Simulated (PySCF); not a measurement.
## Electronic structure of C4H7BFN (SMILES CC#[N+][BH2-]/C=C/F) in real space

```xyz
14

C     2.5662    0.9630    0.0098
C     1.4278    0.0982    0.0165
N     0.5196   -0.6052    0.0240
B    -0.6618   -1.4793    0.0251
C    -1.9648   -0.5959   -0.2816
C    -2.0167    0.6967   -0.5153
F    -3.1858    1.3548   -0.7722
H     2.2488    1.9849   -0.1983
H     3.0597    0.9331    0.9816
H     3.2682    0.6445   -0.7610
H    -0.7028   -1.9674    1.1124
H    -0.4664   -2.2865   -0.8307
H    -2.9045   -1.1331   -0.2987
H    -1.1882    1.3918   -0.5388
```

Geometry: GFN2-xTB.

These are results of PBE0/pcSseg-1, SCF density, gas phase, non-relativistic in PySCF, not measurements.

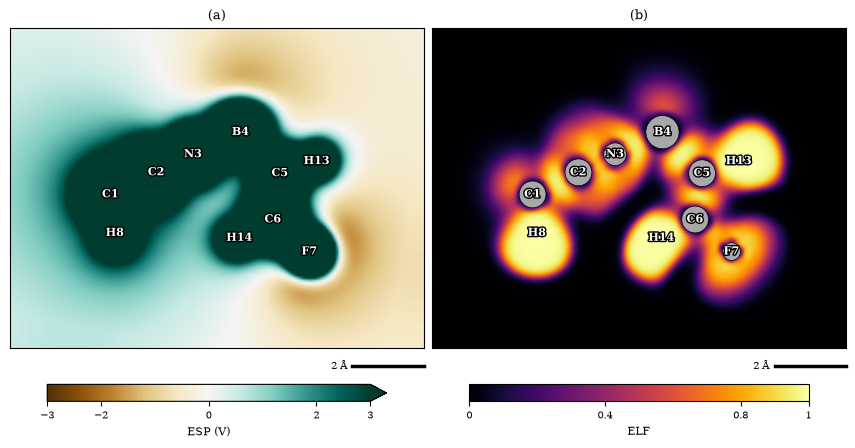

Figure 1. (a) molecular electrostatic potential; (b) ELF on the plane of atoms C5, C6 and H14. Grey discs cover the atomic cores in the ELF map.

> Interpret the plot.

Atoms in the plane: C, N, B, F and H. C–N (1.15 Å): the ELF peaks at about 0.85 between the atoms: a multiple bond. C–C (1.31 Å): the ELF peaks at about 0.95 between the atoms (a short, multiple covalent bond). C–F (1.37 Å): the ELF peaks at about 0.85 between the atoms, as expected for a polar covalent bond. B–N (1.47 Å): the ELF peaks at about 0.95 between the atoms (a shared but strongly polarised pair). C–B (1.60 Å): the ELF peaks at about 0.95 between the atoms: localised, covalent bonding. The ELF also peaks beside F7, away from the bonds: lone-pair regions. In this plane, outside the dense part of the molecule, the potential is most negative (−1.7 V) near F7.

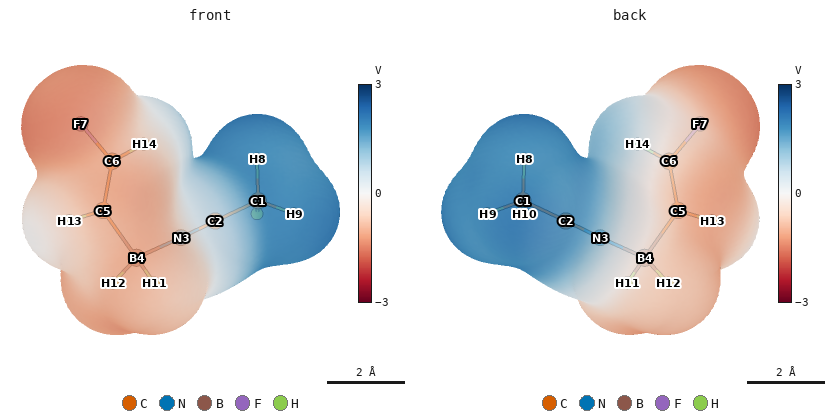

Figure 2. The molecular electrostatic potential painted on the density surface at 0.002 e/bohr³, seen from the front and from behind; red is negative and blue positive.

> Which sites attract a positive test charge, and which a negative one?

A positive charge is drawn to the negative regions and a negative charge to the positive ones. The most negative region (about −1.5 V) lies over F7, the most positive (about +2.1 V) over H8, H9 and H10.

> How polar is the molecule by this calculation?

Its dipole moment is 8.10 D.

Cost: the PBE0/pcSseg-1 NMR shielding run behind this (14 atoms in its input) took 39 s (wall time) on one thread of Arm Neoverse N1, with a peak memory of 0.71 GiB. The host was shared, so the time is rough.
